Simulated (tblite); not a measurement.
## C₅H₁₀O₂Si: geometry relaxation

C₅H₁₀O₂Si, computed with GFN2-xTB geometry optimisation, gas phase (tblite 0.8.0).

It belongs to a series of runs on one base structure; here: H on C replaced by OSiH3.

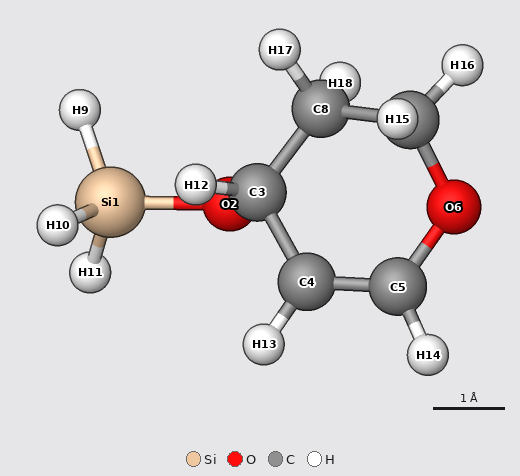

Fig. 1: The structure as given in the input (ball-and-stick view, seen at a tilt; atoms are numbered from 1 in the order of the input).

Input:
```
{"job": {"kind": "relax", "xc": "GFN2-xTB", "basis": "xTB"}, "charge": 0, "multiplicity": 1}
Si     2.849700    -0.021100     0.168800
O      1.325000     0.068200    -0.604300
C      0.246000     0.041300     0.267500
C     -0.455900     1.359700     0.102100
C     -1.652800     1.481500    -0.432500
O     -2.325100     0.364200    -0.909500
C     -2.076900    -0.851700    -0.229600
C     -0.603800    -1.117200    -0.138100
H      3.414200    -1.387600     0.059800
H      2.811300     0.405400     1.565900
H      3.750900     0.863300    -0.590000
H      0.584300    -0.025700     1.315700
H      0.052500     2.241200     0.482900
H     -2.085600     2.484300    -0.516500
H     -2.543700    -0.764200     0.770500
H     -2.566000    -1.638000    -0.858000
H     -0.451600    -1.920400     0.636300
H     -0.281300    -1.577000    -1.102800
```

The first line tells a small driver script what to run in tblite; the rest is the geometry in Å.

Hardware: 1 CPU thread, shared host.

Launch command:
```bash
OMP_NUM_THREADS=1 python <driver script> task.json out
```

Log:
```
step      E/eV     max force
  0    -698.76102    3.352
  1    -699.05790    1.585
  2    -699.15051    1.088
  3    -699.20529    0.934
  4    -699.25229    0.520
  5    -699.27327    0.384
  6    -699.29976    0.367
  7    -699.31416    0.307
  8    -699.32313    0.230
  9    -699.32961    0.242
 10    -699.34020    0.360
 11    -699.35491    0.552
 12    -699.37509    0.601
 13    -699.39740    0.395
 14    -699.41580    0.303
 15    -699.42799    0.276
 16    -699.43804    0.277
 17    -699.44541    0.226
 18    -699.45181    0.216
 19    -699.45854    0.210
 20    -699.46445    0.237
 21    -699.46851    0.140
 22    -699.47066    0.104
 23    -699.47209    0.099
 24    -699.47372    0.142
 25    -699.47537    0.112
 26    -699.47679    0.105
 27    -699.47802    0.088
 28    -699.47927    0.123
 29    -699.48057    0.125
 30    -699.48193    0.110
 31    -699.48353    0.125
 32    -699.48594    0.153
 33    -699.48968    0.240
 34    -699.49436    0.243
 35    -699.49882    0.140
 36    -699.50274    0.158
 37    -699.50677    0.235
 38    -699.51180    0.336
 39    -699.51672    0.319
 40    -699.52158    0.166
 41    -699.52495    0.137
 42    -699.52788    0.185
 43    -699.53076    0.187
 44    -699.53312    0.120
 45    -699.53474    0.103
 46    -699.53617    0.130
 47    -699.53766    0.145
 48    -699.53940    0.113
 49    -699.54067    0.087
 50    -699.54188    0.111
 51    -699.54336    0.150
 52    -699.54487    0.127
 53    -699.54627    0.093
 54    -699.54760    0.097
 55    -699.54885    0.108
 56    -699.54993    0.099
 57    -699.55058    0.050
 58    -699.55097    0.055
 59    -699.55140    0.069
 60    -699.55199    0.094
 61    -699.55260    0.076
 62    -699.55306    0.041
 63    -699.55339    0.039
 64    -699.55374    0.063
 65    -699.55423    0.083
 66    -699.55476    0.069
 67    -699.55514    0.044
 68    -699.55535    0.034
 69    -699.55553    0.046
 70    -699.55576    0.055
 71    -699.55603    0.049
 72    -699.55626    0.035
 73    -699.55642    0.028
 74    -699.55656    0.031
 75    -699.55669    0.029
 76    -699.55683    0.030
 77    -699.55697    0.028
 78    -699.55710    0.032
 79    -699.55726    0.033
 80    -699.55747    0.036
 81    -699.55774    0.044
 82    -699.55804    0.039
 83    -699.55833    0.038
 84    -699.55862    0.042
 85    -699.55899    0.049
 86    -699.55951    0.065
 87    -699.56015    0.068
 88    -699.56076    0.057
 89    -699.56125    0.041
 90    -699.56158    0.036
 91    -699.56182    0.041
 92    -699.56207    0.039
 93    -699.56229    0.037
 94    -699.56246    0.025
 95    -699.56258    0.024
 96    -699.56267    0.022
 97    -699.56274    0.018
 98    -699.56281    0.021
 99    -699.56287    0.022
100    -699.56291    0.017
101    -699.56293    0.013
102    -699.56295    0.013
103    -699.56297    0.016
104    -699.56300    0.023
105    -699.56304    0.020
106    -699.56307    0.010
107    -699.56309    0.012
108    -699.56311    0.015
109    -699.56316    0.025
110    -699.56324    0.037
111    -699.56339    0.042
112    -699.56359    0.031
113    -699.56381    0.035
114    -699.56410    0.043
115    -699.56454    0.059
116    -699.56517    0.074
117    -699.56590    0.081
118    -699.56662    0.077
119    -699.56726    0.103
120    -699.56679    0.155
121    -699.56810    0.151
122    -699.56867    0.088
123    -699.56945    0.040
124    -699.57003    0.113
125    -699.57060    0.042
126    -699.57094    0.035
127    -699.57140    0.041
128    -699.57171    0.047
129    -699.57217    0.043
130    -699.57252    0.037
131    -699.57277    0.031
132    -699.57289    0.028
133    -699.57301    0.026
134    -699.57311    0.027
135    -699.57330    0.027
136    -699.57343    0.028
137    -699.57366    0.030
138    -699.57382    0.028
139    -699.57389    0.039
140    -699.57404    0.037
141    -699.57411    0.018
142    -699.57419    0.014
143    -699.57422    0.011
144    -699.57425    0.010
145    -699.57426    0.007
```

Trajectory as extended XYZ (Å, eV, eV/Å), 6 of the 146 frames kept, from step=0 to step=145:
```
18
Properties=species:S:1:pos:R:3:forces:R:3 step=0 energy=-698.76102
Si    2.8497   -0.0211    0.1688   -0.3480  -0.0190  -1.5810
O     1.3250    0.0682   -0.6043    3.1060  -0.0160   1.2610
C     0.2460    0.0413    0.2675   -0.3400   1.1170  -0.1690
C    -0.4559    1.3597    0.1021    0.3030   0.4260   0.8280
C    -1.6528    1.4815   -0.4325   -0.1920  -0.7580  -0.3140
O    -2.3251    0.3642   -0.9095   -0.6590   1.3300  -0.1190
C    -2.0769   -0.8517   -0.2296   -0.6160   0.4640  -0.3680
C    -0.6038   -1.1172   -0.1381    0.0200  -2.7790   0.5350
H     3.4142   -1.3876    0.0598   -0.3590   0.2040   0.1230
H     2.8113    0.4054    1.5659   -0.1440  -0.0150   0.0000
H     3.7509    0.8633   -0.5900   -0.3600  -0.0660   0.0800
H     0.5843   -0.0257    1.3157   -0.2480  -0.1690  -0.1170
H     0.0525    2.2412    0.4829    0.0300  -0.2750  -0.1360
H    -2.0856    2.4843   -0.5165   -0.3650  -0.8120  -0.3760
H    -2.5437   -0.7642    0.7705    0.0710  -0.2740  -0.2090
H    -2.5660   -1.6380   -0.8580    0.1330   0.5810   0.6620
H    -0.4516   -1.9204    0.6363   -0.1470   0.3480  -0.6530
H    -0.2813   -1.5770   -1.1028    0.1170   0.7100   0.5530
18
Properties=species:S:1:pos:R:3:forces:R:3 step=29 energy=-699.48057
Si    2.9963   -0.0477    0.2327   -0.0440   0.0340   0.1120
O     1.4505    0.1102   -0.1830   -0.0140   0.0320   0.0020
C     0.1826    0.0532    0.4089   -0.0330  -0.0180  -0.0330
C    -0.4988    1.3619    0.1124   -0.0150  -0.0160  -0.0220
C    -1.6679    1.4294   -0.5102   -0.0190  -0.0010  -0.0060
O    -2.4656    0.3772   -0.8099   -0.0480  -0.0040   0.0300
C    -2.1091   -0.8344   -0.1729    0.0030   0.0170   0.0230
C    -0.6101   -1.1011   -0.2252    0.0000  -0.0040  -0.0210
H     3.4111   -1.4441    0.0920    0.0090  -0.0410   0.0160
H     3.2538    0.3799    1.6145   -0.0290  -0.0230  -0.0340
H     3.6179    0.8417   -0.7362    0.0570  -0.0150  -0.0210
H     0.2773   -0.0967    1.4974    0.0430   0.0130  -0.0580
H     0.0741    2.2494    0.3209   -0.0310   0.0000  -0.0240
H    -2.1198    2.3565   -0.8318    0.0100   0.0330   0.0240
H    -2.4492   -0.7953    0.8714    0.0140   0.0030   0.0320
H    -2.6620   -1.6178   -0.6981    0.0180   0.0130   0.0340
H    -0.3822   -2.0411    0.2760    0.0080  -0.0300  -0.0350
H    -0.3078   -1.1749   -1.2707    0.0720   0.0060  -0.0180
18
Properties=species:S:1:pos:R:3:forces:R:3 step=58 energy=-699.55097
Si    2.9399   -0.1390    0.3551    0.0130  -0.0130  -0.0240
O     1.5169    0.2624   -0.2952   -0.0010   0.0190   0.0060
C     0.2279    0.1507    0.2382    0.0000   0.0060  -0.0020
C    -0.5219    1.4243   -0.0363    0.0040   0.0060  -0.0470
C    -1.7877    1.4189   -0.4322   -0.0080   0.0030   0.0280
O    -2.5800    0.3239   -0.5337    0.0090   0.0050  -0.0270
C    -2.0063   -0.8785   -0.0529   -0.0040   0.0120  -0.0040
C    -0.5321   -1.0057   -0.4189   -0.0080  -0.0080   0.0170
H     3.1175   -1.5942    0.4053    0.0060  -0.0110   0.0070
H     3.0333    0.3734    1.7246    0.0390   0.0010   0.0390
H     3.8296    0.5254   -0.5807    0.0130  -0.0120  -0.0060
H     0.2934   -0.0203    1.3251    0.0080  -0.0130  -0.0040
H     0.0455    2.3359    0.0253   -0.0320   0.0260  -0.0160
H    -2.3262    2.3158   -0.7018   -0.0210  -0.0160   0.0180
H    -2.1132   -0.9059    1.0412   -0.0150  -0.0210  -0.0090
H    -2.6000   -1.6863   -0.4873    0.0170   0.0160  -0.0110
H    -0.1393   -1.9663   -0.0863   -0.0060   0.0000  -0.0030
H    -0.4058   -0.9281   -1.5012   -0.0140   0.0010   0.0360
18
Properties=species:S:1:pos:R:3:forces:R:3 step=87 energy=-699.56015
Si    2.9316   -0.1871    0.3580   -0.0160  -0.0640  -0.0160
O     1.5263    0.3470   -0.2335    0.0140   0.0230  -0.0170
C     0.2237    0.2171    0.2581   -0.0060   0.0410  -0.0010
C    -0.5562    1.4656   -0.0527   -0.0540   0.0250   0.0020
C    -1.8288    1.4182   -0.4243   -0.0080  -0.0340  -0.0120
O    -2.5850    0.2988   -0.5275   -0.0060  -0.0370   0.0070
C    -1.9751   -0.8958   -0.0710    0.0180  -0.0070   0.0040
C    -0.4894   -0.9679   -0.4035    0.0140   0.0110   0.0110
H     2.9865   -1.6547    0.4179   -0.0150   0.0280   0.0090
H     3.1573    0.3186    1.7161    0.0050  -0.0020   0.0020
H     3.8203    0.3703   -0.6436    0.0370   0.0250  -0.0080
H     0.2610    0.0656    1.3499   -0.0060  -0.0180  -0.0130
H    -0.0323    2.4034   -0.0067    0.0400  -0.0080   0.0190
H    -2.4063    2.2951   -0.6821    0.0340  -0.0260  -0.0060
H    -2.1067   -0.9667    1.0183   -0.0250   0.0040  -0.0080
H    -2.5255   -1.7121   -0.5462    0.0020   0.0270   0.0020
H    -0.0708   -1.9120   -0.0560   -0.0070  -0.0090   0.0120
H    -0.3392   -0.8970   -1.4826   -0.0210   0.0220   0.0130
18
Properties=species:S:1:pos:R:3:forces:R:3 step=116 energy=-699.56517
Si    2.9082   -0.2286    0.3178   -0.0150  -0.0670   0.0180
O     1.5242    0.4449   -0.1760    0.0100  -0.0100  -0.0190
C     0.2187    0.2765    0.3009    0.0050  -0.0340  -0.0080
C    -0.5921    1.4937   -0.0488    0.0070  -0.0140  -0.0010
C    -1.8459    1.4024   -0.4714    0.0040   0.0010  -0.0030
O    -2.5663    0.2605   -0.5847   -0.0150   0.0030   0.0260
C    -1.9463   -0.8994   -0.0621    0.0250  -0.0210  -0.0110
C    -0.4494   -0.9440   -0.3429    0.0050  -0.0290  -0.0260
H     2.8808   -1.6954    0.2027    0.0010   0.0640   0.0260
H     3.1717    0.1164    1.7197    0.0040  -0.0380  -0.0030
H     3.8352    0.3889   -0.6125   -0.0100   0.0310  -0.0210
H     0.2488    0.1497    1.3960    0.0040  -0.0180  -0.0020
H    -0.0872    2.4410    0.0059   -0.0150   0.0330   0.0000
H    -2.4341    2.2597   -0.7649    0.0020  -0.0040  -0.0150
H    -2.1173   -0.9378    1.0229   -0.0170   0.0150   0.0030
H    -2.4541   -1.7464   -0.5290   -0.0280   0.0100  -0.0030
H    -0.0300   -1.8771    0.0345    0.0340   0.0510   0.0410
H    -0.2737   -0.8986   -1.4195   -0.0010   0.0290  -0.0020
18
Properties=species:S:1:pos:R:3:forces:R:3 step=145 energy=-699.57426
Si    2.8609   -0.3033    0.2454    0.0010   0.0010   0.0000
O     1.5309    0.5676   -0.0445    0.0010   0.0020   0.0020
C     0.2077    0.3749    0.3657   -0.0010  -0.0020  -0.0010
C    -0.6241    1.5362   -0.1050   -0.0020   0.0030  -0.0030
C    -1.8531    1.3701   -0.5754    0.0000  -0.0020   0.0000
O    -2.5334    0.1997   -0.6308    0.0000  -0.0050   0.0030
C    -1.8988   -0.8991   -0.0028   -0.0020  -0.0030   0.0000
C    -0.3906   -0.9080   -0.2193   -0.0030  -0.0030  -0.0010
H     2.8077   -1.6275   -0.3850   -0.0040   0.0040   0.0010
H     3.0543   -0.5101    1.6854    0.0010  -0.0010   0.0010
H     3.8490    0.5759   -0.3551    0.0000   0.0010   0.0000
H     0.1909    0.3177    1.4678    0.0030   0.0000   0.0020
H    -0.1577    2.5050   -0.1002    0.0050   0.0040   0.0010
H    -2.4522    2.1812   -0.9630    0.0000  -0.0010   0.0000
H    -2.1183   -0.8661    1.0740    0.0050   0.0040  -0.0020
H    -2.3626   -1.7921   -0.4284   -0.0030   0.0020  -0.0040
H     0.0510   -1.7880    0.2478   -0.0010  -0.0020   0.0010
H    -0.1704   -0.9279   -1.2884    0.0000  -0.0020   0.0000
```

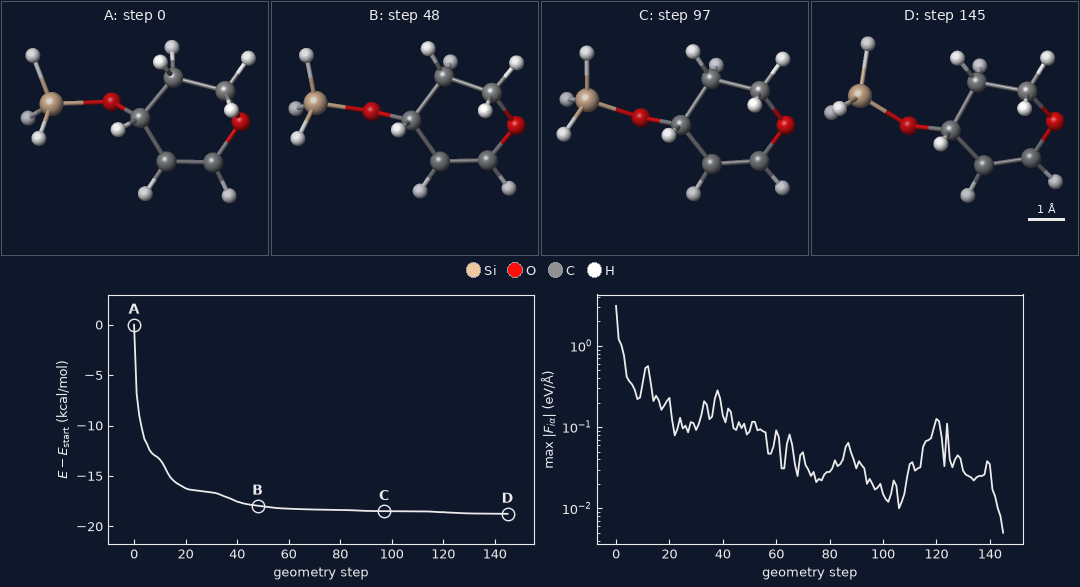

Fig. 2: Frames of the relaxation (ball-and-stick view, seen at a tilt) above the curves, on which the letters mark them (steps are counted from 0).

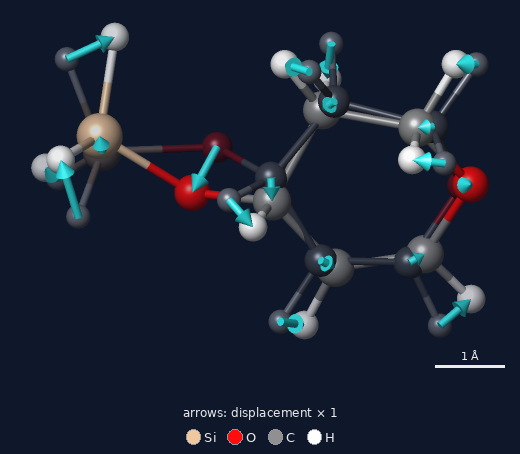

Fig. 3: Start (faint) and end (solid) with the displacements as teal arrows, at true length (ball-and-stick view, seen at a tilt). The two geometries are laid on each other by the best rigid fit. The largest move after the best rigid fit is that of H10, 0.99 Å. Largest moves by element: H 0.99 Å, O 0.80 Å, C 0.35 Å, Si 0.31 Å. Among the contacts that change: Si1–O2 1.712 → 1.616 Å, C3–C8 1.493 → 1.532 Å, C8–H17 1.126 → 1.090 Å, C5–O6 1.388 → 1.355 Å. Among the angles that change: Si1–O2–C3 114.1° → 130.7°, O6–C5–H14 121.3° → 110.8°, O2–Si1–H11 106.3° → 99.2°. Over 145 geometry steps the energy falls by 18.8 kcal/mol. The largest force component goes from 3.1 to 0.005 eV/Å. (Atoms are counted from 1 in the order of the input.)

Key numbers:

```tsv
quantity	value
outcome	converged
total energy	−699.5743 eV
wall time	0.84 s
peak memory	0.18 GiB
```

Hardware used: one thread of Arm Neoverse V2. The machine was shared with other jobs.
